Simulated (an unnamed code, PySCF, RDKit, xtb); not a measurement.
# Which structure has the formula C2H7AlO2?, part 3 of 3

Given the formula C2H7AlO2 and nothing else, which arrangement of the atoms is the most stable in the gas at 298.15 K, and what are its properties?

xtb, the unnamed code and PySCF; isolated molecules. Earlier steps stand in the parts before.

### Step 14. Frequencies after a tight-binding relaxation (GFN2-xTB)

Contents of start.xyz:

```xyz
12
c990a
C      0.375258     0.373467    -0.989752
C      1.398821     0.525135     0.134751
Al    -1.364948     1.185000    -0.685196
O     -2.495048     1.191715    -1.960782
O     -1.698755     1.852793     0.846658
H      0.768793     0.783694    -1.937568
H      0.196099    -0.695485    -1.209716
H      1.032502     0.097388     1.080979
H      2.353390     0.026594    -0.102524
H      1.626506     1.583107     0.339407
H     -3.386560     1.539099    -1.968718
H     -2.497094     2.280280     1.155387
```

Run with:

```console
$ xtb start.xyz --gfn 2 --ohess tight
```

Output (excerpt; [...] marks lines left out):

```text
[...]
         ::                     SUMMARY                     ::
         :::::::::::::::::::::::::::::::::::::::::::::::::::::
         :: total energy             -17.165039700707 Eh    ::
         :: gradient norm              0.000405310086 Eh/a0 ::
         :: HOMO-LUMO gap              4.291292052095 eV    ::
         ::.................................................::
         :: SCC energy               -17.344509740789 Eh    ::
         :: -> isotropic ES            0.085998478468 Eh    ::
         :: -> anisotropic ES          0.006686426001 Eh    ::
         :: -> anisotropic XC         -0.000082848364 Eh    ::
         :: -> dispersion             -0.005289249554 Eh    ::
         :: repulsion energy           0.179470040082 Eh    ::
         :: add. restraining           0.000000000000 Eh    ::
         :: total charge               0.000000000000 e     ::
         :::::::::::::::::::::::::::::::::::::::::::::::::::::
[...]
          | TOTAL ENERGY              -17.165039700706 Eh   |
          | TOTAL ENTHALPY            -17.066309751329 Eh   |
          | TOTAL FREE ENERGY         -17.108436681988 Eh   |
          | GRADIENT NORM               0.000405288512 Eh/α |
[...]
```

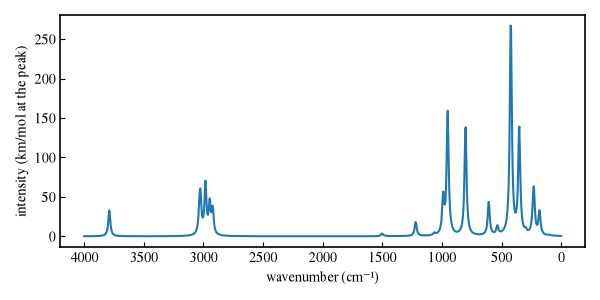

Harmonic infrared spectrum, unscaled, lines broadened by 10 cm⁻¹.

### Step 15. Electronic excitations (TD-PBE0/def2-SVPD)

An in-house driver calls PySCF's response routines at TD-PBE0/def2-SVPD; it has no typed input.

Output:

```text
coarse grid: 10312 points
cycle   1  E = -472.5290660113  dE =  2.514e-01  |g| = 1.038e+00  |ddm| = 4.196e+00
cycle   2  E = -472.1532998245  dE =  3.758e-01  |g| = 1.714e+00  |ddm| = 3.024e+00
cycle   3  E = -472.7415518468  dE = -5.883e-01  |g| = 1.070e-01  |ddm| = 1.802e+00
cycle   4  E = -472.7434606918  dE = -1.909e-03  |g| = 5.856e-02  |ddm| = 1.895e-01
cycle   5  E = -472.7443670613  dE = -9.064e-04  |g| = 5.356e-03  |ddm| = 6.769e-02
cycle   6  E = -472.7443730229  dE = -5.962e-06  |g| = 1.667e-03  |ddm| = 9.584e-03
final grid: 94328 points
cycle   7  E = -472.8207258537  dE = -1.701e-05  |g| = 9.429e-03  |ddm| = 7.131e-02
cycle   8  E = -472.8207014668  dE =  2.439e-05  |g| = 1.439e-02  |ddm| = 2.318e-02
cycle   9  E = -472.8207454093  dE = -4.394e-05  |g| = 8.676e-04  |ddm| = 1.395e-02
cycle  10  E = -472.8207455750  dE = -1.657e-07  |g| = 1.744e-04  |ddm| = 1.080e-03
cycle  11  E = -472.8207455818  dE = -6.871e-09  |g| = 4.956e-05  |ddm| = 2.458e-04
cycle  12  E = -472.8207455822  dE = -3.982e-10  |g| = 2.473e-05  |ddm| = 7.770e-05
converged SCF energy = -472.8207455822

Static polarisability (au): isotropic 57.240, principal 48.950 56.910 65.859

Singlet excitations
state   eV       nm        f      main configurations
  1   6.3768    194.4   0.08674   H->L 0.97
  2   6.9934    177.3   0.00003   H-1->L 0.97
  3   7.1292    173.9   0.00689   H->L+1 0.92
  4   7.1966    172.3   0.05171   H-2->L 0.94
  5   7.5470    164.3   0.10434   H-3->L 0.81, H-4->L 0.09
  6   7.7008    161.0   0.02855   H->L+2 0.93
  7   7.9647    155.7   0.03047   H-4->L 0.85, H-3->L 0.10
  8   8.0009    155.0   0.00005   H-2->L+1 0.98

Triplet excitations (Tamm-Dancoff, eV): 5.9177 6.5312 6.7216
```

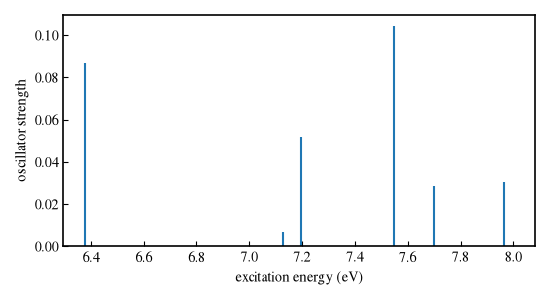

Vertical excitations as sticks.

The roots found:

| excited state | energy (eV) | strength |
| --- | --- | --- |
| 1 | 6.377 | 0.0867 |
| 2 | 6.993 | 0.0000 |
| 3 | 7.129 | 0.0069 |
| 4 | 7.197 | 0.0517 |
| 5 | 7.547 | 0.1043 |
| 6 | 7.701 | 0.0285 |
| 7 | 7.965 | 0.0305 |
| 8 | 8.001 | 0.0001 |

### Step 16. NMR shieldings (GIAO PBE0/pcSseg-1)

An in-house driver calls PySCF's response routines at GIAO PBE0/pcSseg-1; it has no typed input.

Output:

```text
coarse grid: 10312 points
cycle   1  E = -472.7401499459  dE =  3.007e-01  |g| = 1.100e+00  |ddm| = 2.983e+00
cycle   2  E = -472.4289790720  dE =  3.112e-01  |g| = 1.685e+00  |ddm| = 1.666e+00
cycle   3  E = -472.9621012056  dE = -5.331e-01  |g| = 1.043e-01  |ddm| = 1.102e+00
cycle   4  E = -472.9639318842  dE = -1.831e-03  |g| = 5.302e-02  |ddm| = 1.140e-01
cycle   5  E = -472.9646391145  dE = -7.072e-04  |g| = 6.856e-03  |ddm| = 4.247e-02
cycle   6  E = -472.9646491451  dE = -1.003e-05  |g| = 1.721e-03  |ddm| = 6.885e-03
cycle   7  E = -472.9646495720  dE = -4.269e-07  |g| = 9.177e-04  |ddm| = 1.565e-03
final grid: 94328 points
cycle   8  E = -473.0129629832  dE = -1.578e-05  |g| = 9.400e-03  |ddm| = 1.579e-02
cycle   9  E = -473.0129433588  dE =  1.962e-05  |g| = 1.373e-02  |ddm| = 1.459e-02
cycle  10  E = -473.0129814912  dE = -3.813e-05  |g| = 8.489e-04  |ddm| = 8.552e-03
cycle  11  E = -473.0129816338  dE = -1.426e-07  |g| = 1.761e-04  |ddm| = 6.206e-04
cycle  12  E = -473.0129816401  dE = -6.274e-09  |g| = 5.496e-05  |ddm| = 1.470e-04
cycle  13  E = -473.0129816405  dE = -4.678e-10  |g| = 2.279e-05  |ddm| = 4.425e-05
converged SCF energy = -473.0129816405

GIAO shielding tensors (ppm)
atom      isotropic    diamagn.    paramagn.     s11        s22        s33       span
  0 C      190.036     249.921     -59.886    177.215    184.832    208.060     30.845
  1 C      174.011     245.586     -71.575    167.217    169.307    185.510     18.293
  2 Al     430.860     795.947    -365.088    377.288    406.716    508.575    131.288
  3 O      302.763     387.341     -84.578    259.043    291.243    358.004     98.961
  4 O      301.419     387.806     -86.387    253.687    296.543    354.026    100.338
  5 H       31.055      29.427       1.628     25.986     29.512     37.666     11.679
  6 H       31.048      31.124      -0.075     26.080     29.450     37.614     11.534
  7 H       30.196      30.348      -0.153     25.595     28.794     36.198     10.602
  8 H       30.086      28.692       1.394     24.858     27.690     37.710     12.852
  9 H       30.265      29.041       1.224     25.773     28.623     36.400     10.627
 10 H       29.884      30.274      -0.390     22.188     22.857     44.608     22.421
 11 H       29.859      30.713      -0.854     22.308     22.834     44.434     22.126
```

Isotropic shieldings, averaged over atoms that the bond graph makes equivalent (absolute, not shifts):

| atoms | shielding (ppm) |
| --- | --- |
| C1 | 190.0 |
| C2 | 174.0 |
| Al3 | 430.9 |
| O4, O5 | 302.1 |
| H6, H7 | 31.05 |
| H8, H9, H10 | 30.18 |
| H11, H12 | 29.87 |

### Step 17. The cation at the same geometry (PBE0/def2-TZVPD)

Contents of input.yaml:

```yaml
crystal:
  periodic: [false, false, false]
  atoms:
    - {symbol: C, position_ang: [0.375258, 0.373467, -0.989752]}
    - {symbol: C, position_ang: [1.398821, 0.525135, 0.134751]}
    - {symbol: Al, position_ang: [-1.364948, 1.185000, -0.685196]}
    - {symbol: O, position_ang: [-2.495048, 1.191715, -1.960782]}
    - {symbol: O, position_ang: [-1.698755, 1.852793, 0.846658]}
    - {symbol: H, position_ang: [0.768793, 0.783694, -1.937568]}
    - {symbol: H, position_ang: [0.196099, -0.695485, -1.209716]}
    - {symbol: H, position_ang: [1.032502, 0.097388, 1.080979]}
    - {symbol: H, position_ang: [2.353390, 0.026594, -0.102524]}
    - {symbol: H, position_ang: [1.626506, 1.583107, 0.339407]}
    - {symbol: H, position_ang: [-3.386560, 1.539099, -1.968718]}
    - {symbol: H, position_ang: [-2.497094, 2.280280, 1.155387]}
basis:
  gaussian:
    orbitals: def2-TZVPD
magnetization:
  spin_polarized: true
  initial_magnetization: 1
hamiltonian:
  xc: {name: PBE0}
total_charge: 1
```

Run with:

```console
$ dft run input.yaml --threads 2 --pin off --max-ram 4350MiB --events-out events.jsonl --progress --plain --runs-dir runs
```

Output (excerpt; [...] marks lines left out):

```text
Warning: RAYON_NUM_THREADS=2 ignored (pool sized by the plan → 2); use --threads N
[... 2 set-up lines as earlier in the session ...]
[...]
1367 factors; their error is unknown
[...]
mean field -12865.20985882 eV, -472.7877419593 hartree, gradient 7.8e-6 eV, S^2 0.753695; 9 other end points of the search recorded, 0 dependent functions left out
reference -12865.20990033 eV, -472.7877434846 hartree; 24, 23 occupied and 236, 237 virtual orbitals, 1367 factors
Total energy: -12865.20990033 eV, -472.7877434846 hartree
```

Wall time 1.7 min (2 threads of Intel Xeon at 2.50GHz (Skylake/Cascade Lake), shared host); peak memory 1.2 GiB.

Difference from the parent: 10.08 eV.

### Step 18. The anion at the same geometry (PBE0/def2-TZVPD)

Contents of input.yaml:

```yaml
crystal:
  periodic: [false, false, false]
  atoms:
    - symbol: C
      position_ang: [0.375258, 0.373467, -0.989752]
    - symbol: C
      position_ang: [1.398821, 0.525135, 0.134751]
    - symbol: Al
      position_ang: [-1.364948, 1.185000, -0.685196]
    - symbol: O
      position_ang: [-2.495048, 1.191715, -1.960782]
    - symbol: O
      position_ang: [-1.698755, 1.852793, 0.846658]
    - symbol: H
      position_ang: [0.768793, 0.783694, -1.937568]
    - symbol: H
      position_ang: [0.196099, -0.695485, -1.209716]
    - symbol: H
      position_ang: [1.032502, 0.097388, 1.080979]
    - symbol: H
      position_ang: [2.353390, 0.026594, -0.102524]
    - symbol: H
      position_ang: [1.626506, 1.583107, 0.339407]
    - symbol: H
      position_ang: [-3.386560, 1.539099, -1.968718]
    - symbol: H
      position_ang: [-2.497094, 2.280280, 1.155387]
basis:
  gaussian: {orbitals: def2-TZVPD}
scf: {lower_state_search: off}
magnetization: {spin_polarized: true, initial_magnetization: 1}
total_charge: -1
hamiltonian: {xc: pbe0}
```

Run with:

```console
$ dft run input.yaml --threads 2 --pin off --max-ram 4350MiB --events-out events.jsonl --progress --plain --runs-dir runs
```

Output (excerpt; [...] marks lines left out):

```text
Warning: RAYON_NUM_THREADS=2 ignored (pool sized by the plan → 2); use --threads N
[... 2 set-up lines as earlier in the session ...]
[...]
1367 factors; their error is unknown
[...]
mean field -12874.92588932 eV, -473.1447994941 hartree, gradient 6.1e-6 eV, S^2 0.750530; 0 other end points of the search recorded, 0 dependent functions left out
reference -12874.92593660 eV, -473.1448012317 hartree; 25, 24 occupied and 235, 236 virtual orbitals, 1367 factors
Total energy: -12874.92593660 eV, -473.1448012317 hartree
Checks for a lower state left out: stability, starts, cluster_reference, orbital_swaps, neighbouring_geometries, increment
```

It took 17 s on 2 threads of Intel Xeon at 2.50GHz (Skylake/Cascade Lake), shared host; peak memory 0.82 GiB.

Parent less the species with the added electron: -0.36 eV. The extra electron isn't bound at this geometry, so the number measures the basis, not the molecule.

### Step 19. The triplet at the same geometry (PBE0/def2-TZVPD)

Contents of input.yaml:

```yaml
crystal:
  periodic: [false, false, false]
  atoms:
    - {symbol: C, position_ang: [0.375258, 0.373467, -0.989752]}
    - {symbol: C, position_ang: [1.398821, 0.525135, 0.134751]}
    - {symbol: Al, position_ang: [-1.364948, 1.185000, -0.685196]}
    - {symbol: O, position_ang: [-2.495048, 1.191715, -1.960782]}
    - {symbol: O, position_ang: [-1.698755, 1.852793, 0.846658]}
    - {symbol: H, position_ang: [0.768793, 0.783694, -1.937568]}
    - {symbol: H, position_ang: [0.196099, -0.695485, -1.209716]}
    - {symbol: H, position_ang: [1.032502, 0.097388, 1.080979]}
    - {symbol: H, position_ang: [2.353390, 0.026594, -0.102524]}
    - {symbol: H, position_ang: [1.626506, 1.583107, 0.339407]}
    - {symbol: H, position_ang: [-3.386560, 1.539099, -1.968718]}
    - {symbol: H, position_ang: [-2.497094, 2.280280, 1.155387]}
basis:
  gaussian:
    orbitals: def2-TZVPD
magnetization:
  spin_polarized: true
  initial_magnetization: 2
hamiltonian:
  xc: pbe0
```

Run with:

```console
$ dft run input.yaml --threads 2 --pin off --max-ram 4350MiB --events-out events.jsonl --progress --plain --runs-dir runs
```

Output (excerpt; [...] marks lines left out):

```text
Warning: RAYON_NUM_THREADS=2 ignored (pool sized by the plan → 2); use --threads N
[... 2 set-up lines as earlier in the session ...]
[...]
1367 factors; their error is unknown
[...]
mean field -12869.25488245 eV, -472.9363938357 hartree, gradient 1.3e-5 eV, S^2 2.005758; 8 other end points of the search recorded, 0 dependent functions left out
reference -12869.25494013 eV, -472.9363959554 hartree; 25, 23 occupied and 235, 237 virtual orbitals, 1367 factors
Total energy: -12869.25494013 eV, -472.9363959554 hartree
```

Wall time 67 s (2 threads of Intel Xeon at 2.50GHz (Skylake/Cascade Lake), shared host); peak memory 0.97 GiB.

It lies 6.03 eV above the singlet.

### Step 20. Results

The summary covers parts 1 to 3.

| quantity | value |
| --- | --- |
| lowest structure found | C[CH2][Al]([OH])[OH], singlet, C1 |
| next finalist | C[O][Al]([CH3])[OH], singlet, 10.3 kcal/mol higher in G |
| share at equilibrium, among the finalists | 100.0 % |
| funnel | 139 starts, 110 minima at GFN2-xTB, 16 screening runs, 4 relaxed, 3 ranked |
| harmonic wavenumbers, lowest and highest (PBE0-D3(BJ)/def2-SVP) | 11 and 4005 cm⁻¹ |
| rotational constants, same geometry | 0.1966, 0.0841, 0.06026 cm⁻¹ |
| dipole moment (PBE0/def2-TZVPD) | 1.48 D |
| HOMO energy (PBE0/def2-TZVPD) | -7.88 eV |
| LUMO energy (PBE0/def2-TZVPD) | -0.65 eV |
| HOMO–LUMO gap (PBE0/def2-TZVPD) | 7.23 eV |
| lowest excitation (TD-PBE0/def2-SVPD) | 6.38 eV (f = 0.087) |
| strongest of the states computed, same level | 7.55 eV (f = 0.104) |
| lowest triplet excitation, same level, Tamm-Dancoff | 5.92 eV |
| vertical ionisation energy | 10.08 eV |
| vertical electron affinity | -0.36 eV (unbound: the value depends on the basis) |
| vertical triplet less singlet | +6.03 eV |

The lowest structure found is `C[CH2][Al]([OH])[OH]`. The margin of 10.3 kcal/mol over the next finalist is beyond the usual error of the last level; it says nothing of structures that weren't ranked. r2SCAN-D4/def2-SVP, PBE0-D3(BJ)/def2-SVP, HF/def2-SVP and MP2/def2-SVP already put its bonding pattern lowest among the structures in one piece; GFN2-xTB favours the singlet CC[O][AlH][OH]; HF/STO-3G favours the singlet [CH3][CH]1[O][AlH2][OH]1 ‡ (c472a, not a finalist). Lowest found is not proven lowest: the search is finite, and each finalist counts with one conformer. Patterns outside the rules of the enumeration were met only by chance. The lowest isomer need not be the one that is made and kept in a bottle, which depends on barriers.

‡ marks the bonded skeleton alone, with all bonds drawn single: no Lewis structure was assigned that passes a check against the bond lengths.
